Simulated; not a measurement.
# Bands of SnSe₂ along high-symmetry lines

A single layer of SnSe₂ with a hexagonal cell, 3.2 Å from its lowest to its highest nuclei, with a = 3.829 Å in the plane. The plot shows bands taken from a PBE calculation by the program (a plane-wave cutoff of 420 eV and 6 × 6 × 1 k-points). Dots are the computed points. Zero is the top of the valence band.

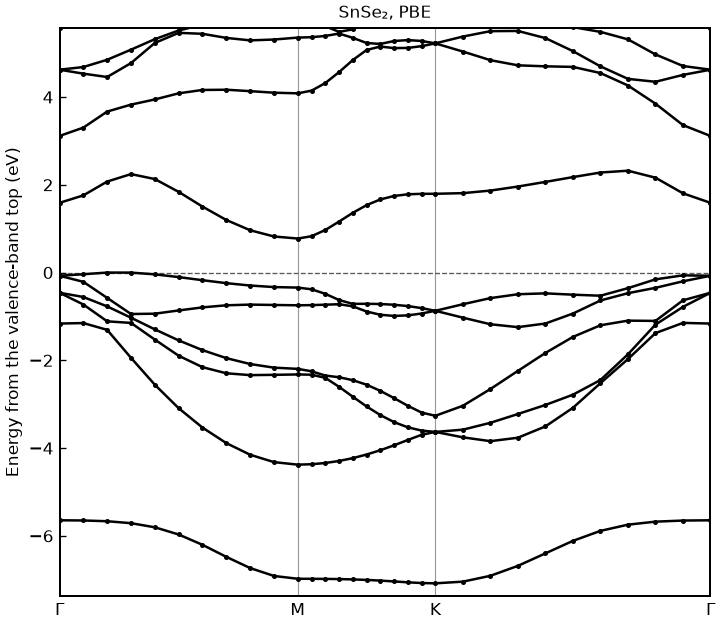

Along this path the valence-band top lies between Γ and M (about 20 % of the way from Γ) and the conduction-band bottom at M. That makes an indirect gap of 0.77 eV. Vertical transitions start at 1.12 eV, at M. The uppermost set of filled bands, five in number, spans 4.4 eV on these lines. A gap of 1.3 eV parts them from the next set. Spin–orbit coupling is left out.

Cost of the run (SCF and bands, PBE, SnSe2, 3 atoms, k-mesh 6×6×1, cutoff 420 eV): 4.3 s of wall time on 4 threads of Intel Xeon Platinum 8375C at 2.90GHz (Ice Lake), shared host.
